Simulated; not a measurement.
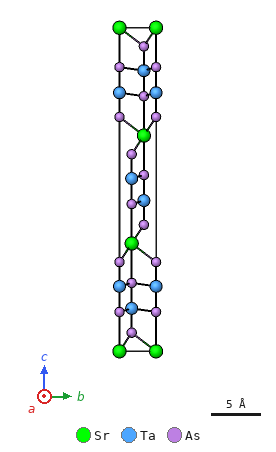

Starting structure of a crystal of SrTa₂As₄ (built on the MgIn2Se4-166 type type). Style: ball-and-stick. Shown: the conventional cell (3 times the calculation's cell), along the a axis. Lengths and directions refer to the drawn axes.

Method: DFT, r2SCAN+rVV10, plane waves, PAW.

Input file:
```yaml
crystal:
  lattice:
    - [2.1588658252, 1.2464217653, 11.0218849789]
    - [-2.1588658252, 1.2464217653, 11.0218849789]
    - [0.0, -2.4928435307, 11.0218849789]
  atoms:
    - { symbol: Sr, position: [0.0, 0.0, 0.0] }
    - { symbol: Ta, position: [0.7992478484, 0.7992478484, 0.7992478484] }
    - { symbol: Ta, position: [0.2007521516, 0.2007521516, 0.2007521516] }
    - { symbol: As, position: [0.8782257638, 0.8782257638, 0.8782257638] }
    - { symbol: As, position: [0.7242741681, 0.7242741681, 0.7242741681] }
    - { symbol: As, position: [0.1217742362, 0.1217742362, 0.1217742362] }
    - { symbol: As, position: [0.2757258319, 0.2757258319, 0.2757258319] }
kpoints:
  mp_grid: { grid: [6, 6, 6] }
hamiltonian:
  xc: r2scan
  dispersion: rvv10
scf:
  occupations: { method: fermi_dirac, width: 0.03 }
relax:
  f_tol: 0.01
  cell: {}
  max_steps: 120
```

Launched with:
```bash
dft run input.yaml --threads 4 --pin off --max-ram 4608MiB --backend cpu --events-out ev --progress --plain --runs-dir out
```

What does the optimiser find from here?

After 4 accepted moves (5 points after the start) the energy has fallen by 10.0 meV per atom. The largest force component goes from 0.33 to 0.0034 eV/Å. The pressure goes from 0.99 to 0.01 GPa. The SCF was repeated once at an unchanged geometry on a basis and grid sized afresh for the cell, which shifted the energy by 0.1 meV per atom at most. The largest moves relative to the cell, 0.11 Å, are those of Ta2 and Ta3. Ta2 goes along −c. By element the largest moves are Ta 0.11 Å, As 0.08 Å. Sr stays in place. Cell: a = b 4.318 → 4.370 Å (+1.2 %), c 33.066 → 33.327 Å (+0.8 %). Volume +3.2 %. Among the contacts that change: Ta2–Ta3 3.361 → 3.547 Å, Sr1–As4 4.027 → 4.141 Å, Ta2–As4 2.611 → 2.660 Å, Ta2–As5 2.479 → 2.432 Å. Among the angles between lasting bonds that change: As4–Ta2–As6 98.2° → 93.8°, As5–Ta2–As6 81.8° → 86.2°, Ta2–As6–Ta3 81.8° → 86.2°. The space group stays R-3m (No. 166).

The structure at the end:

```
CELL_PARAMETERS angstrom
2.18476 1.26137 11.10916
-2.18476 1.26137 11.10916
0.00000 -2.52274 11.10916
ATOMIC_POSITIONS crystal
Sr 0.00000 0.00000 0.00000
Ta 0.79594 0.79594 0.79594
Ta 0.20406 0.20406 0.20406
As 0.87574 0.87574 0.87574
As 0.72297 0.72297 0.72297
As 0.12426 0.12426 0.12426
As 0.27703 0.27703 0.27703
```

The end point in the same view:

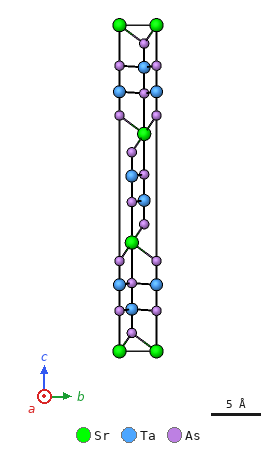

Cost: the r2SCAN+rVV10 relaxation behind this (7 atoms in its input) needed 91 s of wall time on 4 threads of Arm Neoverse V1, with a peak memory of 1.3 GiB. The host was shared, so the time is rough. The program was a development build.
